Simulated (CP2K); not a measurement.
# C2H2BFO (SMILES FB1C=CO1) at PM3

Aim: the vertical electron affinity of C2H2BFO at PM3, from 2 runs. 

Program for the calculation: CP2K 2026.2.

1 further run of the same task is left out (set aside as unsound or not needed).

## 1. The system as given

C2H2BFO: 7 atoms, total charge 0, spin state singlet. SMILES: `FB1C=CO1`. The coordinates come from a GFN2-xTB relaxation.

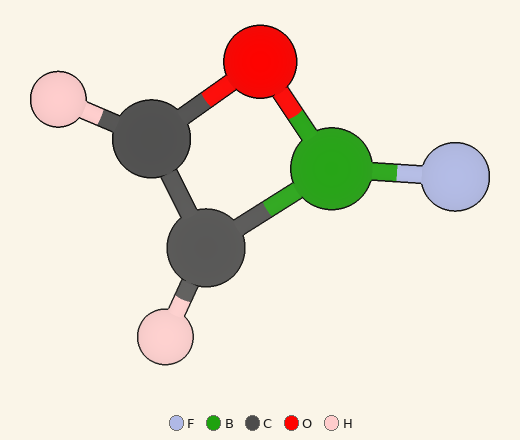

The structure, seen from a chosen angle (fluorine light blue, boron green, carbon dark grey, oxygen red, hydrogen pink).

## 2. Energy and gradient at PM3

job.inp

```
&GLOBAL
   PROJECT_NAME job
   RUN_TYPE ENERGY_FORCE
   PRINT_LEVEL MEDIUM
&END GLOBAL

&FORCE_EVAL
   METHOD QS
   &DFT
      &QS
         METHOD PM3
         EPS_DEFAULT 1.0E-10
         &SE
            &COULOMB
               CUTOFF [angstrom] 50
               RC_RANGE [angstrom] 0
            &END COULOMB
            &EXCHANGE
               CUTOFF [angstrom] 50
               RC_RANGE [angstrom] 0
            &END EXCHANGE
         &END SE
      &END QS
      &POISSON
         PERIODIC NONE
         POISSON_SOLVER ANALYTIC
      &END POISSON
      &SCF
         SCF_GUESS ATOMIC
         EPS_SCF 1.0E-06
         MAX_SCF 30
         &OT
            MINIMIZER DIIS
            PRECONDITIONER FULL_ALL
         &END OT
         &OUTER_SCF
            EPS_SCF 1.0E-06
            MAX_SCF 5
         &END OUTER_SCF
      &END SCF
      &PRINT
         &MOMENTS
            PERIODIC F
            REFERENCE COM
            MAX_MOMENT 1
         &END MOMENTS
         &MO_CUBES
            NLUMO 3
            NHOMO -1
            WRITE_CUBE F
         &END MO_CUBES
         &HIRSHFELD OFF
         &END HIRSHFELD
      &END PRINT
   &END DFT
   &SUBSYS
      &CELL
         ABC 13.5 15.5 14.7
         PERIODIC NONE
      &END CELL
      &COORD
         F     -0.767020    -2.106130     0.683910
         B     -0.329020    -0.965600     0.228170
         C     -0.024150     0.528570     0.656280
         C      0.337900     0.627480    -0.621860
         O      0.087840    -0.698860    -1.080120
         H     -0.026870     1.255060     1.441530
         H      0.721310     1.359480    -1.307910
      &END COORD
      &TOPOLOGY
         &CENTER_COORDINATES
         &END CENTER_COORDINATES
      &END TOPOLOGY
   &END SUBSYS
   &PRINT
      &FORCES ON
      &END FORCES
   &END PRINT
&END FORCE_EVAL
```

Started as:

```bash
$ OMP_NUM_THREADS=1 cp2k.psmp job.inp > job.out
```

The program printed:

```text
CP2K| version string:                                       CP2K version 2026.2
[...]
 GLOBAL| Method name                                                        CP2K
[...]
 GLOBAL| Run type                                                   ENERGY_FORCE
[...]
                             - Atoms:                                          7
[...]
                             - Spherical basis functions:                     22
[...]
 Number of electrons:                                                         26
[...]
     1 OT DIIS     0.15E+00    0.0     0.46065368       -33.7151895052 -3.37E+01
[...]
     8 OT DIIS     0.15E+00    0.0     0.00000062       -38.9701207290 -6.55E-10
  *** SCF run converged in     8 steps ***
  Core-core repulsion energy [eV]:                           1684.21899668521019
  Core Hamiltonian energy [eV]:                             -1762.60109252445295
  Two-electron integral energy [eV]:                        -1964.09763650635932
  Electronic energy [eV]:                                   -2744.64991077763261
  Total energy [eV]:                                        -1060.43091409242220
  Atomic reference energy [eV]:                              1056.20175845582526
  Heat of formation [kcal/mol]:                               -97.52665357331199
[...]
 SE_DIPOLE| Moment [Debye]         -0.30609369      -1.36267810      -0.28480083
 SE_DIPOLE| Derivative [a.u.]       0.00000000       0.00000000       0.00000000
 *** WARNING in qs_scf_post_se.F:140 :: Printing of MO cube files not ***
 *** implemented for Semi-Empirical method.                           ***
 ENERGY| Total FORCE_EVAL ( QS ) energy [hartree]            -38.970120728998346
 FORCES| Atomic forces [hartree/bohr]
 FORCES|   Atom     x               y               z               |f|
 FORCES|      1 -7.07514850E-03 -2.04950211E-02  5.18195740E-03   2.22925166E-02
 FORCES|      2 -4.56561031E-03  9.03966217E-03  2.70581480E-02   2.88912385E-02
 FORCES|      3 -3.03591415E-04  4.81811469E-03  6.37082362E-03   7.99335915E-03
 FORCES|      4  4.20272030E-03  3.34865194E-03 -1.25712618E-02   1.36716111E-02
 FORCES|      5  7.24622427E-03 -8.41204695E-04 -2.85675425E-02   2.94842310E-02
 FORCES|      6 -2.48929450E-03 -1.32290062E-03  8.08221188E-03   8.55971974E-03
 FORCES|      7  2.98470016E-03  5.45269759E-03 -5.55433664E-03   8.33612629E-03
 FORCES| Sum    -4.13731549E-16  1.44328993E-15  2.22044605E-16
 FORCES| Total atomic force                                       1.51774946E-15
[...]
```

Run time: 0.54 s. Hardware: 1 thread of Arm Neoverse V1, shared host.

## 3. The doublet anion at the same level

molecule.inp

```
&GLOBAL
   PROJECT_NAME molecule
   RUN_TYPE ENERGY_FORCE
   PRINT_LEVEL MEDIUM
&END
&FORCE_EVAL
   METHOD QUICKSTEP
   &DFT
      CHARGE -1
      MULTIPLICITY 2
      LSD T
      &QS
         METHOD PM3
         EPS_DEFAULT 1.0E-10
         &SE
            &COULOMB
               CUTOFF [angstrom] 50
               RC_RANGE [angstrom] 0
            &END
            &EXCHANGE
               CUTOFF [angstrom] 50
               RC_RANGE [angstrom] 0
            &END
         &END
      &END
      &POISSON
         PERIODIC NONE
         POISSON_SOLVER ANALYTIC
      &END
      &SCF
         SCF_GUESS ATOMIC
         EPS_SCF 1.0E-06
         MAX_SCF 150
         ADDED_MOS 4
         &DIAGONALIZATION
            ALGORITHM STANDARD
         &END
         &MIXING
            METHOD DIRECT_P_MIXING
            ALPHA 0.4
         &END
      &END
      &PRINT
         &MOMENTS
            PERIODIC F
            REFERENCE COM
            MAX_MOMENT 1
         &END
         &MO ON
            ENERGIES T
            OCCUPATION_NUMBERS T
            NDIGITS 6
            &EACH
               QS_SCF 0
            &END
            ADD_LAST NUMERIC
         &END
         &HIRSHFELD OFF
         &END
      &END
   &END
   &SUBSYS
      &CELL
         ABC [angstrom] 13.5 15.5 14.7
         PERIODIC NONE
      &END
      &COORD
         F     -0.767020    -2.106130     0.683910
         B     -0.329020    -0.965600     0.228170
         C     -0.024150     0.528570     0.656280
         C      0.337900     0.627480    -0.621860
         O      0.087840    -0.698860    -1.080120
         H     -0.026870     1.255060     1.441530
         H      0.721310     1.359480    -1.307910
      &END
      &TOPOLOGY
         &CENTER_COORDINATES
         &END
      &END
   &END
   &PRINT
      &FORCES ON
      &END
   &END
&END
```

Started as:

```bash
$ OMP_NUM_THREADS=1 cp2k.psmp -i molecule.inp > molecule.out 2>&1
```

The program printed:

```text
CP2K| version string:                                       CP2K version 2026.2
[...]
 GLOBAL| Method name                                                        CP2K
[...]
 GLOBAL| Run type                                                   ENERGY_FORCE
[...]
                             - Atoms:                                          7
[...]
                             - Spherical basis functions:                     22
[...]
 Number of electrons:                                                         14
[...]
     1 P_Mix/Diag. 0.40E+00    0.0     0.38918039       -33.4946119701 -3.35E+01
[...]
    33 DIIS/Diag.  0.18E-06    0.0     0.00000068       -38.9936397921 -2.01E-12
  *** SCF run converged in    33 steps ***
  Core-core repulsion energy [eV]:                           1684.21899668521019
  Core Hamiltonian energy [eV]:                             -1788.10884621550667
  Two-electron integral energy [eV]:                        -1914.36210163266696
  Electronic energy [eV]:                                   -2745.28989703184016
  Total energy [eV]:                                        -1061.07090034662997
  Atomic reference energy [eV]:                              1056.20175845582526
  Heat of formation [kcal/mol]:                              -112.28508836953402
[...]
 SE_DIPOLE| Moment [Debye]         -0.40282981      -0.97304541       0.50346858
 SE_DIPOLE| Derivative [a.u.]       0.00000000       0.00000000       0.00000000
 ENERGY| Total FORCE_EVAL ( QS ) energy [hartree]            -38.993639792082710
 FORCES| Atomic forces [hartree/bohr]
 FORCES|   Atom     x               y               z               |f|
 FORCES|      1 -1.84283169E-02 -4.99293688E-02  1.71237318E-02   5.59085586E-02
 FORCES|      2  7.93901716E-03  5.49621422E-02  2.83177332E-02   6.23358571E-02
 FORCES|      3 -1.04131896E-02 -1.21641333E-02  2.68712681E-02   3.12804365E-02
 FORCES|      4  8.12779109E-03 -5.05454729E-03 -3.64948883E-02   3.77291175E-02
 FORCES|      5  1.23556619E-02  9.19626123E-03 -3.74144622E-02   4.04607907E-02
 FORCES|      6 -1.86700851E-03 -1.48215417E-03  5.53386358E-03   6.02545832E-03
 FORCES|      7  2.28604483E-03  4.47180006E-03 -3.93724624E-03   6.38160675E-03
 FORCES| Sum    -2.60208521E-18  1.22124533E-15 -9.99200722E-16
 FORCES| Total atomic force                                       1.57792554E-15
[...]
```

Run time: 0.32 s. Hardware: 1 thread of Arm Neoverse V1, shared host.

## 4. What came out

At PM3:

| quantity | value |
| --- | --- |
| singlet C2H2BFO: total energy | -38.97012 Eh |
| singlet C2H2BFO: dipole moment | 1.43 D |
| singlet C2H2BFO: heat of formation at this unrelaxed shape | -97.5 kcal/mol |
| singlet C2H2BFO: largest force on an atom | 1.516 eV/Å |
| doublet anion: total energy | -38.99364 Eh |
| doublet anion: HOMO energy (highest over α and β) | -0.91 eV |
| doublet anion: LUMO energy (lowest over α and β) | 4.99 eV |
| doublet anion: heat of formation at this unrelaxed shape | -112.3 kcal/mol |
| doublet anion: largest force on an atom | 3.205 eV/Å |
| vertical electron affinity (to the doublet anion) | 0.640 eV |

In words: At fixed nuclei the extra electron is bound by 0.64 eV (61.7 kJ/mol). The largest force (singlet C2H2BFO) is 1.52 eV/Å: the shape isn't a stationary point for this species at this level. A minimal valence basis can't be trusted even for the sign of an electron affinity.
